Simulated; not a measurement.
## Electronic structure of C$_{2}$H$_{3}$FSi$_{2}$ in real space

```xyz
8

C    -1.3184   -0.8973    0.6064
C    -0.8546   -0.3451   -0.5657
F     1.9890    0.5010   -1.0112
Si    0.2736   -1.4521    1.4275
Si    0.7323    0.4262    0.0362
H    -1.3658   -0.4209   -1.5371
H    -2.3489   -1.2480    0.7503
H     0.5107    1.8229    0.4930
```

Geometry: B3LYP-D3(BJ)/def2-SVP.

All numbers below come from isolated molecule in a Gaussian basis; Kohn-Sham density functional theory, functional PBE0.

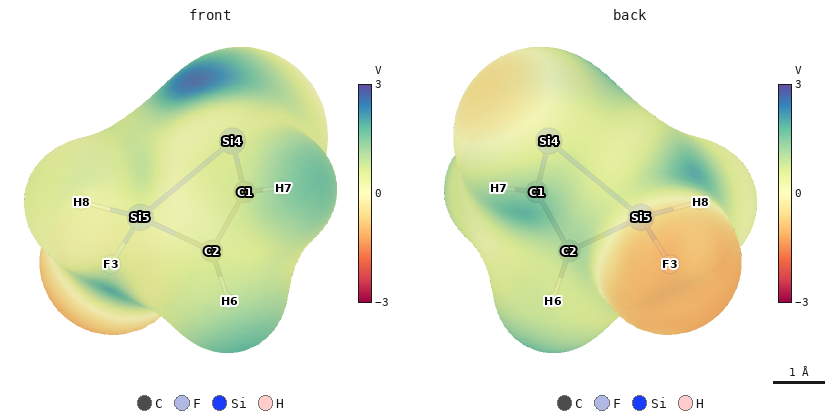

Figure 1. The molecular electrostatic potential painted on the density surface at 0.004 e/bohr³, seen from the front and from behind; the colour scale runs from red (negative) to blue (positive).

Q: Which sites attract a positive test charge, and which a negative one?

A: A positive charge is drawn to the negative regions and a negative charge to the positive ones. The most negative region (about −1.1 V) lies over F3, the most positive (about +2.6 V) over Si4.

Q: What dipole moment does the calculation give?

A: Its dipole moment is 2.15 D.

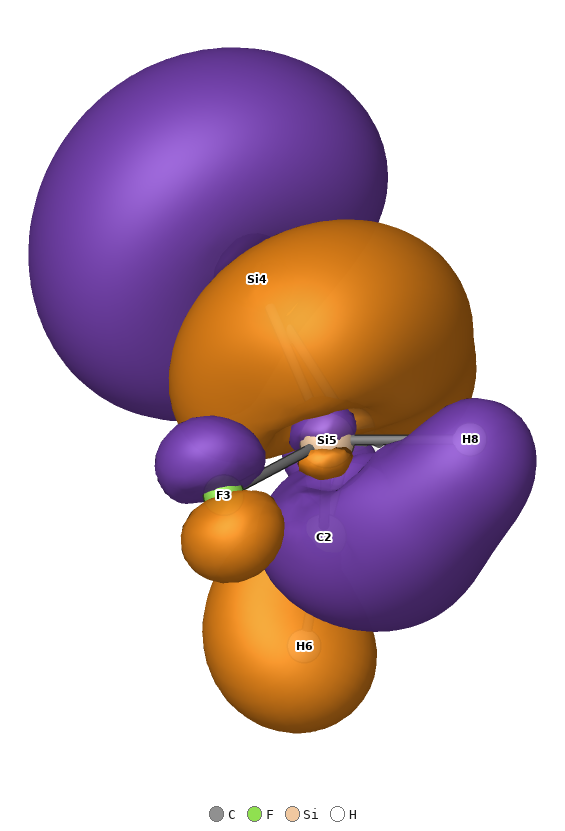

Figure 2. The HOMO at ±0.06 Å⁻³ᐟ² (orange and purple are the two phases), seen at an oblique angle.

Q: Describe this orbital and give its energy.

A: By Hirshfeld shares it lies mainly on Si4 (about 60 %), Si5 (about 20 %), C2 (about 10 %) and C1 (about 5 %). Its energy is −6.44 eV.

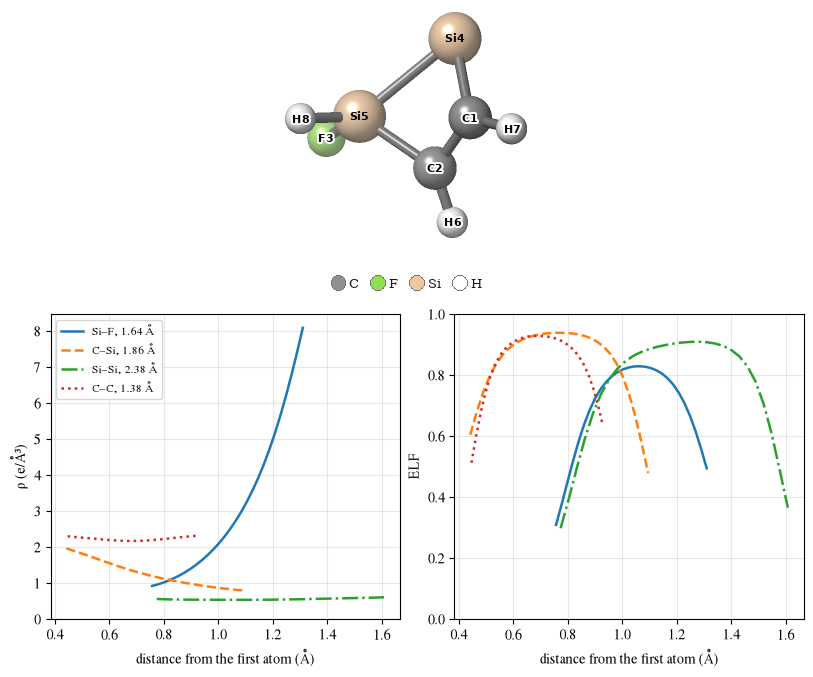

Figure 3. Total electron density and ELF along straight lines between neighbouring atoms. The curves leave out the atomic cores. The structure is drawn too.

Q: Compare the contacts.

A: Si–F (1.64 Å): ρ is about 1.1 e/Å³ halfway; the ELF peaks at about 0.85 in the valence shell of F, 0.6 Å from its nucleus, and is about 0.50 at the midpoint.
C–Si (1.86 Å): ρ at the midpoint is about 0.94 e/Å³; the ELF peaks at about 0.95 between the atoms, as expected for localised, covalent bonding.
Si–Si (2.38 Å): ρ at the midpoint is about 0.54 e/Å³; the ELF peaks at about 0.90 between the atoms; a covalent bond.
C–C (1.38 Å): the density is about 2.2 e/Å³ at the midpoint; the ELF peaks at about 0.95 between the atoms; a covalent bond.

Run time: the run behind this (8 atoms in its input) took 15 s of wall time on one thread of Arm Neoverse V2. Command: `dft run input.yaml --threads 1 --pin off --max-ram 2610MiB --events-out events.jsonl --progress --plain --runs-dir runs`. The host was shared, and the program was a development build.
